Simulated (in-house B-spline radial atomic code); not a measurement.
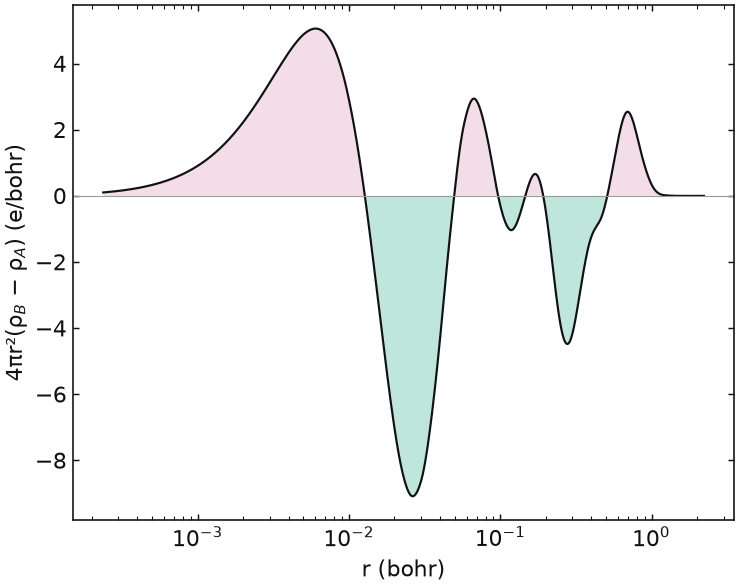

The polonium ion Po⁷⁴⁺ was computed in two configurations: [He] 2s1 2p6 4p1 (open shells shared over both j by 2j + 1); [He] 2s2 2p5 6f1 (open shells shared over both j by 2j + 1). The calculation used an in-house B-spline radial code at this level: Dirac-Hartree-Fock, average of configuration, Fermi nucleus, basis-set limit.

The plot shows the radial density of run B less that of run A; on the logarithmic r axis, areas aren't charges.

> Which run is A and which is B? Where does the charge move?

A is [He] 2s1 2p6 4p1 (open shells shared over both j by 2j + 1); B is [He] 2s2 2p5 6f1 (open shells shared over both j by 2j + 1). B holds 0.90 electrons more than A where the difference is positive (most at r = 0.0060 bohr) and 0.90 electrons fewer where it is negative (most at r = 0.026 bohr), with no net change. The energy of B less that of A is 690.7 eV.

Run times: of two timed runs behind this, the shorter took 0.29 s of wall time and the longer 0.38 s, on one thread (processor not recorded).
